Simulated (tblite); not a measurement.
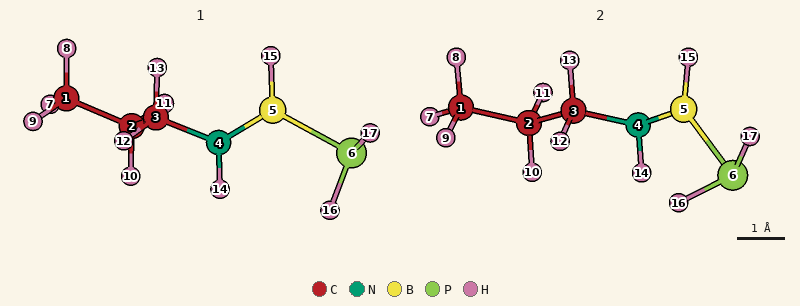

Two geometries of C₃H₁₁BNP, drawn at one scale. One is the start of a relaxation, the other its converged end. Style: ball-and-stick. Shown at a tilt.

Computed with GFN2-xTB geometry optimisation, gas phase in tblite 0.8.0. 

Which geometry has the lower energy?

Structure 1 is the relaxed one. H16 moves most after the best rigid fit: 1.38 Å. By element the largest moves are H 1.38 Å, N 1.14 Å, P 0.90 Å, C 0.59 Å, B 0.28 Å. Some distances before and after: N4–B5 1.535 → 1.377 Å, P6–H17 1.455 → 1.383 Å, P6–H16 1.449 → 1.386 Å, C1–H8 1.117 → 1.088 Å. Among the angles between lasting bonds that change: C3–N4–B5 110.2° → 127.7°, B5–N4–H14 108.2° → 120.5°, B5–P6–H16 93.3° → 97.8°. Among other motions, groups turn about B5–P6 by about 40°. The energy falls by 25.6 kcal/mol in 116 geometry steps.

Time and hardware: the GFN2-xTB geometry optimisation behind this (17 atoms in its input) took 2.1 s (wall time) on one thread of Intel Xeon at 2.5 GHz, with a peak memory of 0.18 GiB. The host was shared with other jobs, which can slow a run.
